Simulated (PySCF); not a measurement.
**Me2Al(BH4) (C2H10AlB): what the electrons do**

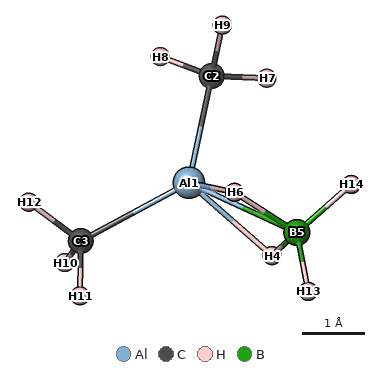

The molecule, with its atoms numbered as below. No frequency check shows the geometry to be a minimum.

Cartesian coordinates (Å):

```
Al1     -0.0530    0.0096   -0.0006
C2       0.7217    1.8363   -0.0004
C3      -2.0042   -0.3621    0.0003
H4       0.8069   -1.1860   -1.0113
B5       1.4774   -1.6167   -0.0003
H6       0.8229   -1.1663    1.0141
H7       1.4464    1.9911   -0.8080
H8      -0.0451    2.6112   -0.1159
H9       1.2572    2.0675    0.9281
H10     -2.5074   -0.0272   -0.9143
H11     -2.2129   -1.4356    0.0902
H12     -2.5347    0.1266    0.8260
H13      1.4338   -2.7914    0.0124
H14      2.5297   -1.0763   -0.0124
```

### 1. Bonding charge

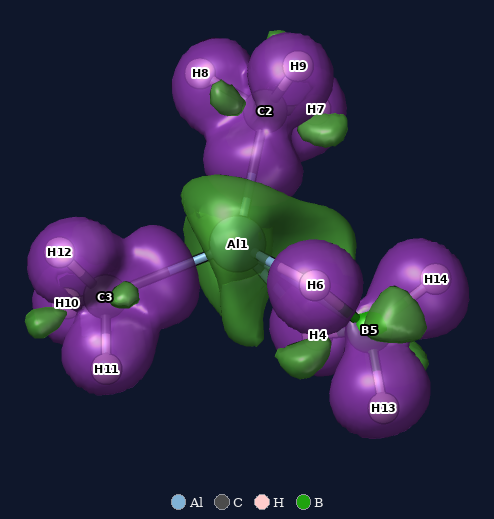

Deformation density (molecule less spherical, spin-averaged free atoms at the same positions), surfaces at ±0.05 e/Å³; purple: gain, green: loss.

Computed with PySCF, B3LYP/def2-SVP, geometry: GFN2-xTB.

Question: How much density has each bond gained at its critical point, relative to the free atoms?

Answer: The five largest and four smallest: C2–H8: +0.61 e/Å³ at the bond critical point (bond length 1.10 Å, Mayer order 1.0). C3–H11: +0.61 e/Å³ at the bond critical point (bond length 1.10 Å, Mayer order 1.0). C2–H7: +0.60 e/Å³ at the bond critical point (bond length 1.10 Å, Mayer order 1.0). C2–H9: +0.60 e/Å³ at the bond critical point (bond length 1.10 Å, Mayer order 1.0). C3–H12: +0.60 e/Å³ at the bond critical point (bond length 1.10 Å, Mayer order 1.0). H4–B5: +0.09 e/Å³ at the bond critical point (bond length 1.29 Å, Mayer order 0.6); up to 0.6 Å beside the axis the gain reaches +0.35 e/Å³. B5–H6: +0.09 e/Å³ at the bond critical point (bond length 1.29 Å, Mayer order 0.6); up to 0.6 Å beside the axis the gain reaches +0.35 e/Å³. Al1–H6: −0.02 e/Å³ at the bond critical point (bond length 1.78 Å, Mayer order 0.3). Al1–H4: −0.02 e/Å³ at the bond critical point (bond length 1.79 Å, Mayer order 0.3). In all, 2.9 electrons gather in the regions of gain relative to the promolecule. A small or negative value marks a very polar bond, one between electron-rich atoms, whose free-atom densities already overlap strongly, a long bond to a heavier atom, or a closed-shell contact such as a hydrogen bond.

Question: Where do the Hirshfeld charges lie?

Answer: The highest Hirshfeld charge is on Al1 (+0.57 e), the lowest on C3 (−0.26 e).

### 2. Electrostatic potential

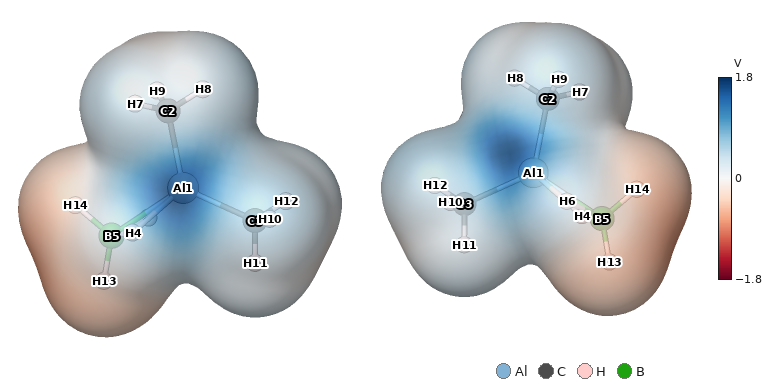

Electrostatic potential on the surface of electron density 0.001 a.u. (back view left, front view right).

Question: Where are the extremes of the potential on the surface?

Answer: Highest: 1.79 V, off the Al1–H4 bond (2.0 to 2.1 Å from its atoms). Further maxima include 0.43 V, 1.4 Å from H8; 0.34 V, 1.4 Å from H11. Lowest: −0.77 V, near H13 (1.73 Å) and H14 (1.83 Å), over B5 (2.1 Å). Further minima include −0.14 V, near H7 (1.73 Å), H8 (1.88 Å) and H9 (1.94 Å), over C2 (2.0 Å); −0.12 V, near H12 (1.77 Å), H11 (1.82 Å), H10 (1.94 Å) and C3 (1.96 Å). The surface is sampled at points, so like sites can differ by a few per cent and only the strongest of them is named.

### 3. Localised orbitals

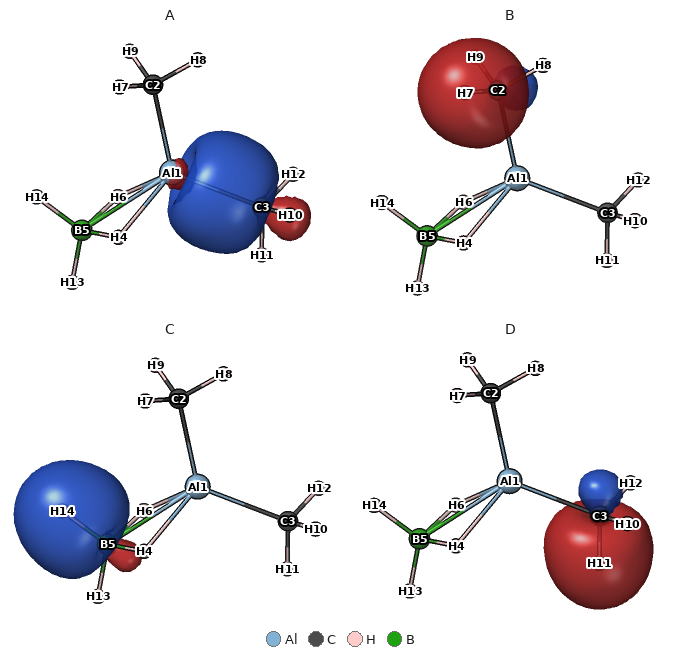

Pipek–Mezey orbitals, occupied; each surface holds about 85 % of the orbital's density. Energies are diagonal elements of the Fock matrix.

Computed with PySCF, PBE0/def2-SVPD, geometry: GFN2-xTB. This is a single-reference result, which may miss multireference character in this system.

Question: What does each orbital represent in a Lewis picture?

Answer: By panel:
- A: σ bond C3–Al1 (C3 66 %, Al1 34 %; −10.8 eV)
- B: σ bond C2–H7 (C2 55 %, H7 44 %; −13.1 eV)
- C: σ bond B5–H14 (B5 50 %, H14 49 %; −10.5 eV)
- D: σ bond C3–H11 (C3 55 %, H11 44 %; −13.1 eV)

Of two timed runs behind this (inputs of 14 atoms), the shorter took 12 s of wall time and the longer 20 s, on one thread of Arm Neoverse V2. The hosts were shared, so the times are rough.
